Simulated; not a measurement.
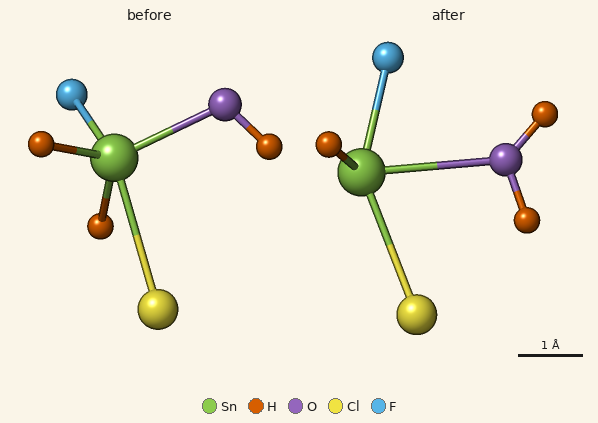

The structure of SnH₃OClF (multiplicity 2) before (left) and after (right) a relaxation, at one scale.

The picture is a ball-and-stick view, seen at a tilt.

The run was meant to prepare an end point of a later path (reaction) calculation, from a guessed geometry; whether the relaxed structure still is that end point isn't judged here.

Theory: UKS PBE0-D4/def2-SVP. Set-up: collinear spin; force threshold 0.03 eV/Å; at most 50 steps.

### What changed between the two?

The relaxation stopped without meeting its thresholds, so the last structure isn't shown to be converged. It used up its limit of 50 steps. An H atom moves most after the best rigid fit: 2.41 Å. Largest moves by element: H 2.41 Å, O 1.07 Å, Sn 0.90 Å, F 0.80 Å, Cl 0.66 Å. Among the contacts that change: H–O 3.222 → 1.030 Å, H–Sn 1.770 → 2.727 Å, O–Sn 1.961 → 2.283 Å, Cl–Sn 2.495 → 2.431 Å. New bonds form, among them: H–O (3.22 → 1.03 Å). Bonds break, among them: H–Sn (1.77 → 2.73 Å). Among the angles between lasting bonds that change: O–Sn–F 102.1° → 74.0°, O–Sn–Cl 98.7° → 73.7°, Sn–O–H 111.3° → 134.3°. The energy falls by 47.3 kcal/mol in 43 accepted moves (49 points after the start). The largest force component goes from 1 to 1.8 eV/Å. The line search rejected the trial steps at points 13, 17, 20, 23, 29, 33 of the run, counted from 0. The forces were under the threshold at step 28 (counted from 0), but the run went on from there. Cost: 92 s on 4 threads of Arm Neoverse V2 (shared host), peak memory 0.27 GiB.
